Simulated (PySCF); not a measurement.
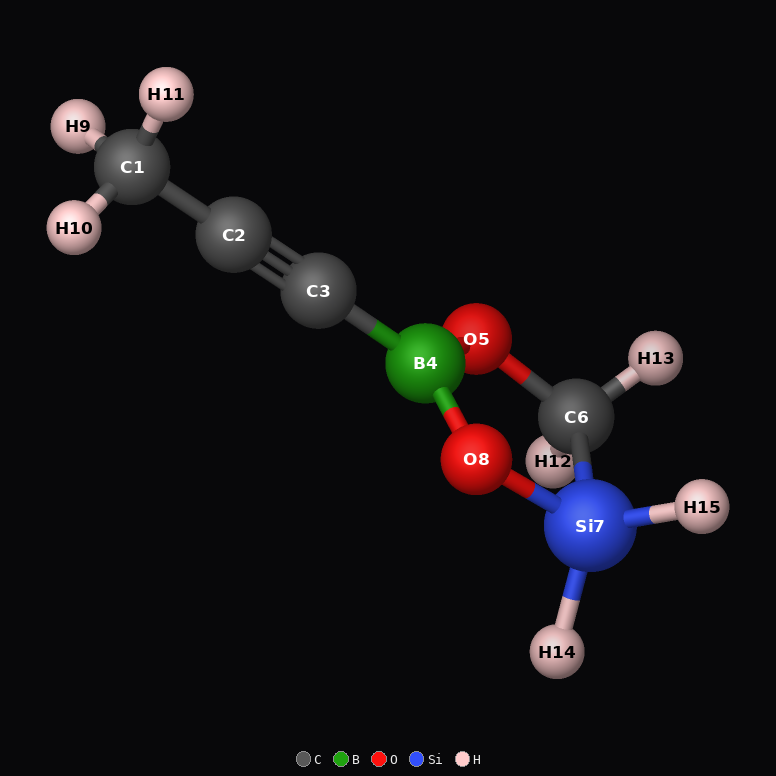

Computed geometry: GFN2-xTB optimisation. No frequency run is at hand to confirm it as a minimum. Properties computed with B3LYP/pcJ-1 indirect spin-spin coupling, non-relativistic, gas phase (PySCF 2.14.0). Isotopes: 11B, 13C, 1H, 17O, 29Si.

Give the spin–spin coupling constants of these pairs, with the number of bonds between them: B4/O5, B4/O8, O5/Si7, B4/H14.

```tsv
pair	bonds apart	J (Hz)
B4, O5	1	−9.0
B4, O8	1	−6.6
O5, Si7	2	−1.2
B4, H14	3	2.2
```

The geometry is semi-empirical. Around B, Si such bond lengths and angles can be off by a tenth of an ångström or more and by several degrees, and values that hang on the shape move with them.

Run time: the B3LYP/pcJ-1 indirect spin-spin coupling run behind this (15 atoms in its input) took 2.8 min (wall time) on one thread of Arm Neoverse N1, with a peak memory of 1.2 GiB. The host was shared with other jobs, which can slow a run.
